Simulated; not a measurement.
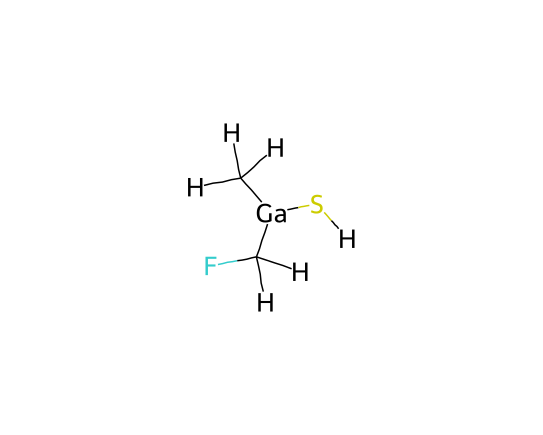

The drawing above gives the connectivity. The computed structure is the end point of a PBE-D4/def2-SVP optimisation. No frequency run is at hand to confirm it as a minimum.

What does the molecule look like in three dimensions?

The molecule is C₂H₆FGaS. As SMILES it reads `[CH3][Ga]([SH])[CH2]F`. Among its groups: C–F bond. Coordination: 2 C tetrahedral; 1 Ga trigonal planar; 1 S bent.

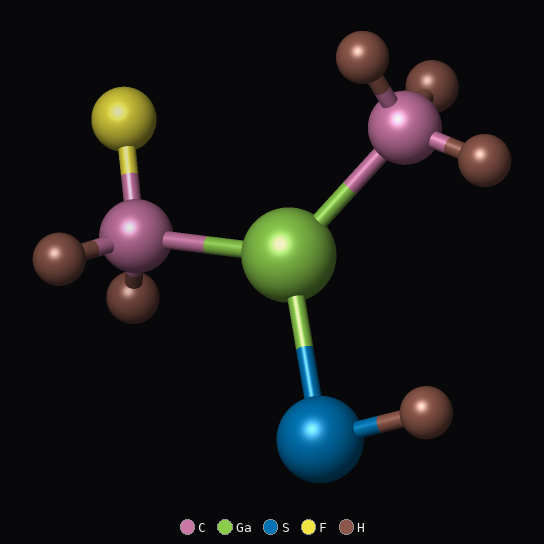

Time and hardware: the run behind this (11 atoms in its input) took 41 s on 4 threads of Arm Neoverse V2. The host was shared with other jobs. The program was a development build.
